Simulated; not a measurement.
Single-point calculation, with input and output: GeHCl3O

System: GeHCl3O (Ge(OH)Cl3).
Method: RKS wB97X/aug-cc-pVDZ.

The geometry comes from this level: PBE0-D4/def2-SVP.

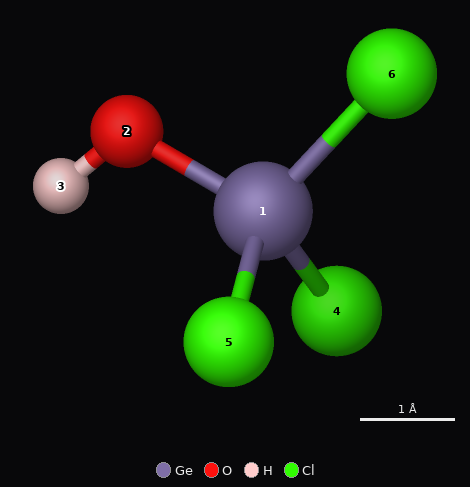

Fig. 1: The structure (ball-and-stick view, seen at a tilt; atoms are numbered from 1 in the order of the input). Sticks mark near contacts.

### Input
```yaml
crystal:
  periodic: [false, false, false]
  atoms:
    - {symbol: Ge, position_ang: [-0.066133, -0.121195, -0.292159]}
    - {symbol: O, position_ang: [-0.077815, -0.130168, 1.454989]}
    - {symbol: H, position_ang: [0.350948, 0.643908, 1.841281]}
    - {symbol: Cl, position_ang: [1.928990, -0.108956, -1.046736]}
    - {symbol: Cl, position_ang: [-1.066920, 1.600671, -1.056391]}
    - {symbol: Cl, position_ang: [-1.069070, -1.884270, -0.900984]}
basis:
  gaussian: {orbitals: aug-cc-pVDZ}
hamiltonian: {xc: {name: wB97X}}
outputs: {forces: true}
output: {forces: true}
```

Hardware: 4 threads of Intel Xeon @ 2.50GHz, 180 GiB of memory available, shared host.

Launched with:
```bash
dft run in.yaml --threads 4 --pin off --events-out ev --progress --plain --max-ram 3916MiB
```

### Log
```
Error: YAML parse error: error: line 13 column 1: unknown field `outputs`, expected one of crystal, accuracy, basis, kpoints, hamiltonian, magnetization, projection, total_charge, correlation, batch, efield, external_charges, scf, relax, neb, saddle, md, ramp, phonons, dielectric, real_time, elastic, magnetic_configurations, gw, evaluate, workflow, output, checkpoint, execution
  --> <input>:13:1
   |
11 |   gaussian: {orbitals: aug-cc-pVDZ}
12 | hamiltonian: {xc: {name: wB97X}}
13 | outputs: {forces: true}
   | ^ unknown field `outputs`, expected one of crystal, accuracy, basis, kpoints, hamiltonian, magnetization, projection, total_charge, correlation, batch, efield, external_charges, scf, relax, neb, saddle, md, ramp, phonons, dielectric, real_time, elastic, magnetic_configurations, gw, evaluate, workflow, output, checkpoint, execution
14 | output: {forces: true}
   |
```

### Outcome

```json
{"quantity": "outcome", "value": "refused by the program"}
```

### What went wrong

The input was spoiled on purpose: key. The program refused the input: “YAML parse error: error: line 13 column 1: unknown field `outputs`, expected one of crystal, accuracy, basis, kpoints, hamiltonian, magnetization, projection, total_charge, correlation, batch, efield, external_charges, scf, relax, neb, saddle, md, ramp, phonons, dielectric, real_time, elastic, magnetic_configurations, …”

Cost: the run behind this (6 atoms in its input) lasted 0.11 s of wall time on 4 threads of Intel Xeon at 2.5 GHz. The machine was shared, so the time is rough. The program was a development build.
